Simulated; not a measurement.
# Hybrid functionals on glassy 43SiO2-23Al2O3-34BaO (mol %) (109 atoms), part 2 of 4

Wanted: a ladder of functionals for glassy 43SiO2-23Al2O3-34BaO (mol %) (109 atoms) at one geometry.

Kohn-Sham DFT, PBE, PAW (set soft_2), plane waves.

The cell: 15 Si, 16 Al, 12 Ba and 66 O. The quench rate of 50 K/ps far exceeds what a furnace or splat quench reaches. The network of bonds at the start is that of the classical potential that made the cell. Sampling is at Γ alone, for a cell whose shortest periodic width is 12 Å. The levels lack spin–orbit coupling.

So far. Step 2 (Plane-wave single point): The r.m.s. force component of 1.3 eV/Å and the pressure of 6.0 GPa set the scale for the differences below.

### 3. Functional HSE06

HSE06 mixes in a quarter of exact exchange at short range, which counters self-interaction, at a higher cost.

This step: Kohn-Sham DFT, HSE06, PAW (set soft_2), plane waves.

input.yaml

```yaml
crystal:
  lattice:
    - [11.62145, 0.0, 0.0]
    - [0.0, 11.62145, 0.0]
    - [0.0, 0.0, 11.62145]
  atoms:
    [... the 109 atom lines of step 2 ...]
kpoints:
  mp_grid: { grid: [1, 1, 1] }
hamiltonian:
  xc: hse06
scf:
  occupations: { method: fermi_dirac, width: 0.025 }
output:
  forces: true
  stress: true
  populations: true
  dos:
    method: { smearing: { sigma: 0.08 } }
    de: 0.1
    projected: { site_lists: { Al: [Al], Ba: [Ba], O: [O], Si: [Si] } }
  eigenvalues: true
```

Started as:

```
$ dft run input.yaml --threads 4 --pin off --max-ram 8192MiB --backend cpu --events-out ev --progress --plain --runs-dir out
```

The log of the run:

```text
Warning: output.stress: scf.convergence.dr2_threshold = 1e-7 eV (the SCF's general default) is looser than the 1.6e-9 eV advised for a printed stress (1e-10 eV for each atom of the cell: 109, of which 16 are counted). What an SCF threshold leaves in a stress goes as its square root, and in the free energy as the threshold itself, and one threshold admits the most on a small cell: [...]
Warning: output.stress: scf.exx.energy_threshold = 1e-6 eV is looser than the 1.6e-7 eV advised for a stress under a hybrid functional (1e-8 eV for each atom of the cell: 109, of which 16 are counted). Every SCF of the exchange loop can meet its threshold on dr2 while the loop round them stops early: [...]
exact exchange: scf.exx.singularity resolves to wigner_seitz, which cuts the screened interaction at the faces of the exchange supercell's Wigner-Seitz cell, so that each pair interacts once, at the shortest of its separations (the periodic images that this leaves out come, [...]
[...]
Crystal: 109 atoms, lattice volume = 1569.571 Å³
Basis set: ecut = 420 eV, 30839 PW (Γ), exchange–correlation on 160×160×160 points (8 copies of the dense FFT grid, shifted against one another)
Bands: 421, of which v1, the nominal top of the filled ones, is band 312 counted from 1 (311 counted from 0)
Symmetry: 1 space group operations
[...]
k-points: 1
[...]
SCF iter   1: F=—  HF=-127121.892083 eV  |F-HF|=—  |Δ(HF+E_count)|=         —  Δρ=2.32e-3  dr2=1.08e-1  ethr=1.77e-3  ⟨swp⟩=20.0  Hψ=3368  notcnv=1  reapply=1
[...]
SCF iter   4: F=—  HF=-127121.976202 eV  |F-HF|=—  |Δ(HF+E_count)|=   4.58e-3  Δρ=4.18e-4  dr2=2.17e-3  ethr=6.75e-7  ⟨swp⟩=7.0  Hψ=1112  notcnv=0  defer=16
SCF iter   5: F=-127121.976497 eV  HF=-127121.976414 eV  |F-HF|=8.36e-5  |Δ(HF+E_count)|=   2.12e-4  Δρ=1.24e-4  dr2=1.54e-4  ethr=3.48e-7  ⟨swp⟩=6.0  Hψ=864  notcnv=0  defer=14
SCF 1 stopped early in 5 iterations: F = -127121.976497 eV  dr2 = 1.54e-4
[...]
Exchange kernel: α = 0.2500, screened, ω = 0.2079 Å⁻¹, Wigner–Seitz truncation, v(0) = 968.6477 eV·Å³, q-mesh 1×1×1, nearest image of the exchange supercell L = 11.62 Å, pair-density grid 60×60×60, without the augmentation charges, whose exchange is taken in its separable form (sized by the pseudopotential files, [...]
Frozen-core exchange: fock
SCF iter   1: F=—  HF=-127188.401685 eV  |F-HF|=—  |Δ(HF+E_count)|=         —  Δρ=6.62e-3  dr2=7.86e-1  ethr=2.46e-7  ⟨swp⟩=20.0  Hψ=3175  notcnv=15
[...]
SCF iter   7: F=—  HF=-127188.324263 eV  |F-HF|=—  |Δ(HF+E_count)|=   6.79e-4  Δρ=6.22e-5  dr2=9.13e-5  ethr=6.77e-8  ⟨swp⟩=5.0  Hψ=1193  notcnv=0
SCF iter   8: F=-127188.324239 eV  HF=-127188.324247 eV  |F-HF|=7.70e-6  |Δ(HF+E_count)|=   1.64e-5  Δρ=2.39e-5  dr2=4.16e-5  ethr=8.99e-9  ⟨swp⟩=6.0  Hψ=976  notcnv=0  defer=2
SCF 2 stopped early in 8 iterations: F = -127188.324239 eV  dr2 = 4.16e-5
  Residual-converged pass: ⟨swp⟩=4.0  Hψ=1308  notcnv=0  max |occ|·‖R‖ = 4.7e-6 eV (tolerance 6.7e-6 eV)  dr2=4.19e-5  dr2_onsite=5.42e-7  max |Δocc| = 0.0e0
hybrid outer 1: dexx = +2.271e-1 eV, tail = 3.57e-4 eV
[...]
Frozen-core exchange: fock
SCF iter   1: F=—  HF=-127188.320199 eV  |F-HF|=—  |Δ(HF+E_count)|=         —  Δρ=4.68e-5  dr2=2.46e-5  ethr=2.86e-7  ⟨swp⟩=20.0  Hψ=1494  notcnv=8
[...]
SCF iter   5: F=-127188.320204 eV  HF=-127188.320204 eV  |F-HF|=1.34e-9  |Δ(HF+E_count)|=   1.07e-8  Δρ=6.68e-7  dr2=8.20e-9  ethr=7.21e-12  ⟨swp⟩=6.0  Hψ=1075  notcnv=0  defer=17
SCF 3 converged in 5 iterations: F = -127188.320204 eV  dr2 = 8.20e-9
[...]
hybrid outer 2: dexx = +3.992e-6 eV, tail = 6.00e-8 eV, Δε = 3.05e-3 eV (about 4.80e-5 eV left of the loop's levels), ΔF = 5.86e-3 eV/Å (tail 4.47e-4)
hybrid SCF converged: 2 outer / 13 inner (+5 warm-up), last move |dexx| = 3.99e-6 eV, tail = 6.00e-8 eV
Stability not checked: this state was not tested for a lower state beside it, because the functional holds exact exchange (a hybrid, or Hartree-Fock), whose exchange loop this test does not read (fock_operator; see scf.lower_state_search)
Free energy (F): -127188.320204 eV
Frozen-core exchange: fock
[...]
Internal energy: -127188.320204 eV  (E = F + TS)
E sigma→0 (E₀):  -127188.320204 eV
Fermi energy:    6.976613 eV
[...]
Σ components = -127188.320204   (vs F -127188.320204, Δ=-1.46e-11)
--- Forces (eV/Å), atoms counted from 1 ---
  atom   1  Si    -0.30250714     1.59266073    -2.52463542
  atom   2  Si     0.25977581     3.15700310     1.48805461
  atom   3  Si     2.42592115    -1.06498616    -3.08760541
  atom   4  Si    -1.19752071     0.75860110     0.03265435
[...]
atom 109  O      2.69180378     0.25699574    -0.89227796
  max |Σ_I F_I| component: 4.10e-4 eV/Å
--- Stress (GPa, compression-positive) ---
        1.131010       1.491154       0.408837
        1.491148       3.703030      -0.796723
        0.408835      -0.796720       1.207910
  P = ⅓ Tr σ = 2.0140 GPa (20.140 kbar)
--- Band table (eV) ---
[...]
--- Löwdin populations: 109 sites ---
  site symbol       q [e]
     0     Si      2.2174
     1     Si      2.2470
     2     Si      2.2445
[...]
108      O      6.8411
  spilling = 0.012469 (of n_electrons = 624.000000)
```

Elapsed: 9 min, on 4 threads of Arm Neoverse V2, shared host; peak memory 5.6 GiB; 35 min of CPU time.

The program notes that the exchange threshold is loose for the stress and the SCF threshold is loose for the stress.

Forces differ from the reference by 168 meV/Å r.m.s., 12 % of their size; the pressure by -4.0 GPa and the gap by +1.5 eV. It took 9 min and 18 cycles; the reference's time can't be set against it, since the two runs asked for unlike analyses.

Read from the output:

```
free energy                                      : -127188.3202 eV
free energy per atom                             : -1166.8653 eV/atom
SCF cycles                                       : 18
pressure                                         : 2.014 GPa
r.m.s. force component                           : 1.287 eV/Å
longest force                                    : 5.452 eV/Å
Fermi energy                                     : 6.977 eV
gap (highest filled to lowest empty level) : 4.569 eV
spilling of the projection                       : 0.01247
```

Length of the force by element and coordination:

```
element  coordination  atoms  mean length of the force (eV/Å)  spread  least   most
     Al           all     16                             1.81   0.940  0.762   4.04
     Al             3      1                            0.862       0  0.862  0.862
     Al             4     13                             2.03   0.914  0.876   4.04
     Al             6      2                            0.881   0.120  0.762   1.00
     Ba           all     12                            0.952   0.260  0.512   1.23
     Ba             5      1                             1.01       0   1.01   1.01
     Ba             6      3                            0.977   0.232  0.671   1.23
     Ba             7      3                            0.782   0.251  0.512   1.12
     Ba             8      5                             1.03   0.261  0.519   1.22
      O           all     66                             1.86    1.16  0.433   5.45
      O             2      8                             2.06    1.31  0.610   4.09
      O             3     39                             1.85    1.23  0.535   5.45
      O             4     17                             1.88   0.932  0.433   3.46
      O             5      2                             1.16   0.261  0.899   1.42
     Si           all     15                             2.90    1.16   1.11   4.34
```

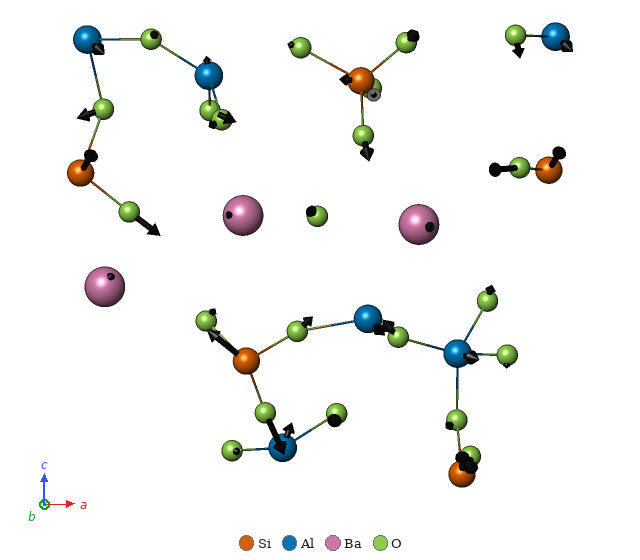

Forces as arrows; the longest in the cell is 5.45 eV/Å. Drawn is a slice 4 Å thick, seen along the normal of the ac plane.

Löwdin charges by element and coordination (they lack the spilled electrons, 0.071 e an atom on average):

```
element  coordination  atoms  mean charge (e)  spread  least    most
     Al           all     16             1.29  0.0521   1.21    1.40
     Al             3      1             1.34       0   1.34    1.34
     Al             4     13             1.28  0.0553   1.21    1.40
     Al             6      2             1.28  0.0137   1.26    1.29
     Ba           all     12             1.91    0.03   1.87    1.96
     Ba             5      1             1.91       0   1.91    1.91
     Ba             6      3             1.89  0.0156   1.87    1.91
     Ba             7      3             1.90    0.03   1.88    1.94
     Ba             8      5             1.93  0.0241   1.89    1.96
      O           all     66           -0.938   0.076  -1.14  -0.808
      O             2      8           -0.869  0.0629  -1.02  -0.808
      O             3     39           -0.927  0.0657  -1.07   -0.84
      O             4     17           -0.992  0.0702  -1.14  -0.856
      O             5      2           -0.961  0.0431  -1.00  -0.918
     Si           all     15             1.74  0.0573   1.59    1.83
```

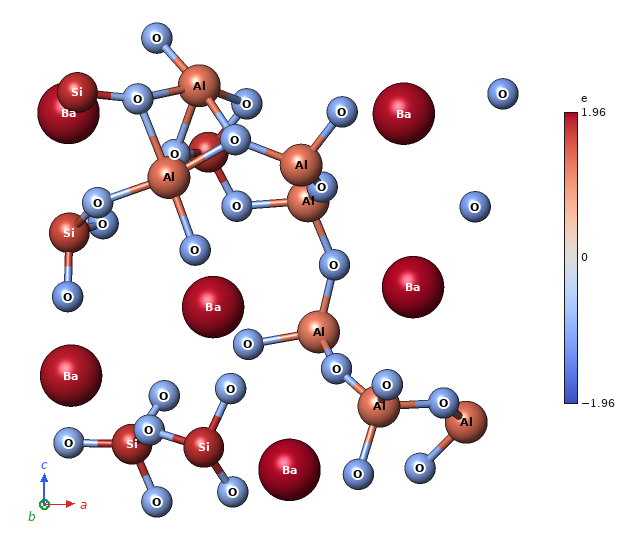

Atoms coloured by Löwdin charge. Drawn is a slice 4 Å thick, seen along the normal of the ac plane.

Density of states as counts of states in windows of 1 eV (from the Fermi level), total and the larger projections:

```
from (eV)  to (eV)  total   O p  Ba p
      -18      -16    0.0   0.0   0.0
      -16      -15    4.3   0.1   4.1
      -15      -14   38.1   1.3  35.9
      -14      -13   27.2   0.9  25.6
      -13      -12    6.8   3.1   2.2
      -12      -11    7.6   5.3   0.1
      -11      -10   13.1   9.5   0.1
      -10       -9   23.9  18.2   0.1
       -9       -8   26.7  20.8   0.2
       -8       -7   46.1  37.4   0.4
       -7       -6   58.5  50.4   0.5
       -6       -5   71.8  65.1   0.6
       -5       -4   66.9  62.5   0.5
       -4       -3   63.2  59.9   0.3
       -3       -2   13.9  13.1   0.1
       -2        2    0.0   0.0   0.0
        2        3    4.2   0.2   0.0
        3        4   24.0   1.2   0.1
        4        5   35.9   1.6   0.1
```

The curve was stored every 0.10 eV, coarse against its broadening of 0.08 eV, so these counts are rough.

Between -26 and -18 eV lie 132 more states.

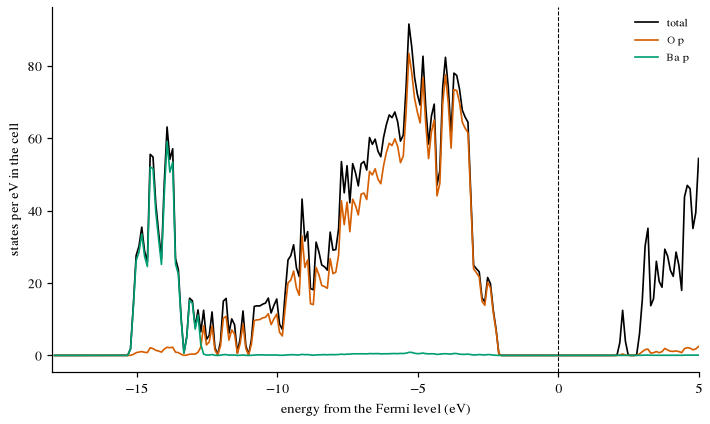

Total and projected density of states, with the broadening of the input.

The levels nearest the highest filled one (over half full), pooled over k-points and spins:

```
level less the highest filled one (eV)  occupation
                                -0.556           2
                                -0.480           2
                                -0.341           2
                                -0.187           2
                                -0.179           2
                                     0           2
                                  4.57           0
                                  5.25           0
                                  5.38           0
                                  5.42           0
                                  5.44           0
                                  5.52           0
```

### 4. Functional r2SCAN (500 eV)

The meta-GGA r2SCAN uses the kinetic energy density as well as the density and its gradient. Besides, the cutoff goes from 420 to 500 eV.

This step: Kohn-Sham DFT, r2SCAN, PAW (set soft_2), plane waves.

Edit input.yaml of step 3 so:

```diff
@@ -10,3 +10,3 @@
 hamiltonian:
-  xc: hse06
+  xc: r2scan
 scf:
```

The log of the run:

```text
[...]
Crystal: 109 atoms, lattice volume = 1569.571 Å³
Basis set: ecut = 500 eV, 39607 PW (Γ), exchange–correlation on 360×360×360 points (64 copies of the dense FFT grid, shifted against one another)
Bands: 421, of which v1, the nominal top of the filled ones, is band 312 counted from 1 (311 counted from 0)
Symmetry: 1 space group operations
[...]
k-points: 1
[...]
SCF iter   1: F=—  HF=-127490.035651 eV  |F-HF|=—  |Δ(HF+E_count)|=         —  Δρ=7.94e-3  dr2=1.21e0  dr2_τ=7.63e0  ethr=1.77e-3  ⟨swp⟩=7.0  Hψ=2127  notcnv=0  defer=61
[...]
SCF iter   9: F=—  HF=-127493.483509 eV  |F-HF|=—  |Δ(HF+E_count)|=   1.40e-7  Δρ=3.05e-6  dr2=1.51e-7  dr2_τ=1.71e-8  ethr=2.26e-10  ⟨swp⟩=2.0  Hψ=614  notcnv=0  defer=103
SCF iter  10: F=-127493.483509 eV  HF=-127493.483509 eV  |F-HF|=2.92e-9  |Δ(HF+E_count)|=   4.47e-8  Δρ=1.55e-6  dr2=3.66e-8  dr2_τ=4.55e-9  ethr=1.60e-11  ⟨swp⟩=20.0  Hψ=2911  notcnv=0
SCF 1 converged in 10 iterations: F = -127493.483509 eV  dr2 = 3.66e-8
[...]
SCF converged after 10 iterations
Free energy (F): -127493.483509 eV
[...]
Internal energy: -127493.483509 eV  (E = F + TS)
E sigma→0 (E₀):  -127493.483509 eV
Fermi energy:    7.260276 eV
[...]
Σ components = -127493.483509   (vs F -127493.483509, Δ=0.00e0)
--- Forces (eV/Å), atoms counted from 1 ---
  atom   1  Si    -0.26929842     1.56692545    -2.49005714
  atom   2  Si     0.20233143     3.13341921     1.38983881
  atom   3  Si     2.48066387    -1.04660469    -3.07751619
  atom   4  Si    -1.23231667     0.66738114     0.03444471
[...]
atom 109  O      2.72068229     0.24265420    -0.85918643
  max |Σ_I F_I| component: 1.43e-4 eV/Å
--- Stress (GPa, compression-positive) ---
        1.142830       1.569191       0.394661
        1.569182       3.771372      -0.782438
        0.394641      -0.782429       1.361088
  P = ⅓ Tr σ = 2.0918 GPa (20.918 kbar)
--- Band table (eV) ---
[...]
--- Löwdin populations: 109 sites ---
  site symbol       q [e]
     0     Si      2.2126
     1     Si      2.2410
     2     Si      2.2369
[...]
108      O      6.8460
  spilling = 0.012604 (of n_electrons = 624.000000)
```

It took 74 s on 4 threads; peak memory 4.6 GiB.

Forces differ from the reference by 145 meV/Å r.m.s., 11 % of their size; the pressure by -3.9 GPa and the gap by +0.51 eV. It took 74 s and 10 cycles; the reference's time can't be set against it, since the two runs asked for unlike analyses.

### 5. Functional LDA

LDA has no gradient correction and tends to overbind.

This step: Kohn-Sham DFT, LDA, PAW (set soft_2), plane waves.

Edit input.yaml of step 4 so:

```diff
@@ -10,3 +10,3 @@
 hamiltonian:
-  xc: r2scan
+  xc: lda
 scf:
```

The log of the run:

```text
[...]
Crystal: 109 atoms, lattice volume = 1569.571 Å³
Basis set: ecut = 420 eV, 30839 PW (Γ)
Bands: 421, of which v1, the nominal top of the filled ones, is band 312 counted from 1 (311 counted from 0)
Symmetry: 1 space group operations
[...]
k-points: 1
[...]
SCF iter   1: F=—  HF=-123486.250597 eV  |F-HF|=—  |Δ(HF+E_count)|=         —  Δρ=1.32e-2  dr2=2.61e0  ethr=1.77e-3  ⟨swp⟩=6.0  Hψ=1967  notcnv=0  defer=94
[...]
SCF iter   9: F=—  HF=-123485.509268 eV  |F-HF|=—  |Δ(HF+E_count)|=   1.53e-7  Δρ=5.11e-6  dr2=4.80e-7  ethr=5.44e-10  ⟨swp⟩=2.0  Hψ=618  notcnv=0  defer=103
SCF iter  10: F=-123485.509268 eV  HF=-123485.509268 eV  |F-HF|=4.15e-9  |Δ(HF+E_count)|=   1.11e-7  Δρ=1.89e-6  dr2=7.48e-8  ethr=1.60e-11  ⟨swp⟩=20.0  Hψ=3150  notcnv=0
SCF 1 converged in 10 iterations: F = -123485.509268 eV  dr2 = 7.48e-8
[...]
SCF converged after 10 iterations
Free energy (F): -123485.509268 eV
[...]
Internal energy: -123485.509268 eV  (E = F + TS)
E sigma→0 (E₀):  -123485.509268 eV
Fermi energy:    6.851795 eV
[...]
Σ components = -123485.509268   (vs F -123485.509268, Δ=0.00e0)
--- Forces (eV/Å), atoms counted from 1 ---
  atom   1  Si    -0.23016724     1.53023970    -2.42037379
  atom   2  Si     0.15292011     3.00763059     1.30752604
  atom   3  Si     2.41840222    -0.97736313    -3.01410258
  atom   4  Si    -1.22531243     0.57688621     0.03136118
[...]
atom 109  O      2.68869053     0.30464739    -0.90985788
  max |Σ_I F_I| component: 1.91e-4 eV/Å
--- Stress (GPa, compression-positive) ---
       -2.030094       1.425448       0.260401
        1.425448       0.460502      -0.765955
        0.260401      -0.765955      -1.945875
  P = ⅓ Tr σ = -1.1718 GPa (-11.718 kbar)
--- Band table (eV) ---
[...]
--- Löwdin populations: 109 sites ---
  site symbol       q [e]
     0     Si      2.3228
     1     Si      2.3481
     2     Si      2.3460
[...]
108      O      6.7816
  spilling = 0.013248 (of n_electrons = 624.000000)
```

It took 30 s on 4 threads; peak memory 2 GiB; 1.9 min of CPU time.

Forces differ from the reference by 161 meV/Å r.m.s., 12 % of their size; the pressure by -7.1 GPa and the gap by -0.19 eV.

### 6. Functional PBE0

PBE0 mixes in a quarter of exact exchange at all ranges.

This step: Kohn-Sham DFT, PBE0, PAW (set soft_2), plane waves.

Edit input.yaml of step 5 so:

```diff
@@ -10,3 +10,3 @@
 hamiltonian:
-  xc: lda
+  xc: pbe0
 scf:
```

The log of the run:

```text
[...]
Crystal: 109 atoms, lattice volume = 1569.571 Å³
Basis set: ecut = 420 eV, 30839 PW (Γ), exchange–correlation on 160×160×160 points (8 copies of the dense FFT grid, shifted against one another)
Bands: 421, of which v1, the nominal top of the filled ones, is band 312 counted from 1 (311 counted from 0)
Symmetry: 1 space group operations
[...]
k-points: 1
[...]
SCF iter   1: F=—  HF=-127121.938978 eV  |F-HF|=—  |Δ(HF+E_count)|=         —  Δρ=2.32e-3  dr2=1.08e-1  ethr=1.77e-3  ⟨swp⟩=20.0  Hψ=3367  notcnv=1  reapply=1
[...]
SCF iter   4: F=—  HF=-127122.023020 eV  |F-HF|=—  |Δ(HF+E_count)|=   4.58e-3  Δρ=4.18e-4  dr2=2.17e-3  ethr=6.75e-7  ⟨swp⟩=7.0  Hψ=1110  notcnv=0  defer=16
SCF iter   5: F=-127122.023314 eV  HF=-127122.023231 eV  |F-HF|=8.31e-5  |Δ(HF+E_count)|=   2.11e-4  Δρ=1.25e-4  dr2=1.55e-4  ethr=3.48e-7  ⟨swp⟩=6.0  Hψ=860  notcnv=0  defer=13
SCF 1 stopped early in 5 iterations: F = -127122.023314 eV  dr2 = 1.55e-4
[...]
Frozen-core exchange: fock
SCF iter   1: F=—  HF=-127187.137350 eV  |F-HF|=—  |Δ(HF+E_count)|=         —  Δρ=6.31e-3  dr2=7.31e-1  ethr=2.48e-7  ⟨swp⟩=20.0  Hψ=3179  notcnv=14
[...]
SCF iter   6: F=—  HF=-127187.144189 eV  |F-HF|=—  |Δ(HF+E_count)|=   9.43e-4  Δρ=1.56e-4  dr2=3.69e-4  ethr=2.48e-7  ⟨swp⟩=7.0  Hψ=1079  notcnv=0  defer=1
SCF iter   7: F=-127187.144079 eV  HF=-127187.144088 eV  |F-HF|=9.30e-6  |Δ(HF+E_count)|=   1.00e-4  Δρ=3.54e-5  dr2=2.52e-5  ethr=5.73e-8  ⟨swp⟩=6.0  Hψ=823  notcnv=0
SCF 2 stopped early in 7 iterations: F = -127187.144079 eV  dr2 = 2.52e-5
[...]
hybrid outer 1: dexx = +3.035e-1 eV, tail = 4.09e-4 eV
Frozen-core exchange: fock
SCF iter   1: F=—  HF=-127187.140388 eV  |F-HF|=—  |Δ(HF+E_count)|=         —  Δρ=3.30e-5  dr2=1.45e-5  ethr=3.27e-7  ⟨swp⟩=20.0  Hψ=1472  notcnv=8
[...]
SCF iter   5: F=—  HF=-127187.140403 eV  |F-HF|=—  |Δ(HF+E_count)|=   1.18e-7  Δρ=2.11e-6  dr2=4.81e-8  ethr=1.08e-11  ⟨swp⟩=6.0  Hψ=1351  notcnv=0  defer=27
SCF iter   6: F=-127187.140403 eV  HF=-127187.140403 eV  |F-HF|=4.76e-9  |Δ(HF+E_count)|=   9.98e-9  Δρ=7.18e-7  dr2=5.86e-9  ethr=7.51e-12  ⟨swp⟩=4.0  Hψ=909  notcnv=0  defer=21
SCF 3 converged in 6 iterations: F = -127187.140403 eV  dr2 = 5.86e-9
[...]
Free energy (F): -127187.140403 eV
Frozen-core exchange: fock
[...]
Internal energy: -127187.140403 eV  (E = F + TS)
E sigma→0 (E₀):  -127187.140403 eV
Fermi energy:    6.948650 eV
[...]
Σ components = -127187.140403   (vs F -127187.140403, Δ=0.00e0)
--- Forces (eV/Å), atoms counted from 1 ---
  atom   1  Si    -0.30628371     1.58783694    -2.52263268
  atom   2  Si     0.26215851     3.15660245     1.49241377
  atom   3  Si     2.41306839    -1.06083077    -3.08352708
  atom   4  Si    -1.19561392     0.76243382     0.03050117
[...]
atom 109  O      2.68292742     0.25329563    -0.88966207
  max |Σ_I F_I| component: 1.05e-4 eV/Å
--- Stress (GPa, compression-positive) ---
        1.033371       1.495028       0.412630
        1.495019       3.605807      -0.798997
        0.412628      -0.798992       1.122630
  P = ⅓ Tr σ = 1.9206 GPa (19.206 kbar)
--- Band table (eV) ---
[...]
--- Löwdin populations: 109 sites ---
  site symbol       q [e]
     0     Si      2.2176
     1     Si      2.2470
     2     Si      2.2446
[...]
108      O      6.8412
  spilling = 0.012449 (of n_electrons = 624.000000)
```

Wall time 8.5 min (4 threads); peak memory 5.6 GiB; 33 min of CPU time.

Forces differ from the reference by 171 meV/Å r.m.s., 13 % of their size; the pressure by -4.0 GPa and the gap by +2.2 eV. It took 8.5 min and 18 cycles; the reference's time can't be set against it, since the two runs asked for unlike analyses.

[end of part 2 of 4]

[Logs are printed without paths, hosts, clocks, repeated set-up lines and the standing remarks that a program may print on its own settings, such as how far it seeks lower states.]

[Hosts, paths, dates, database ids (printed as entryN), source tags and the programs' standing remarks are cut or masked in the printed files.]
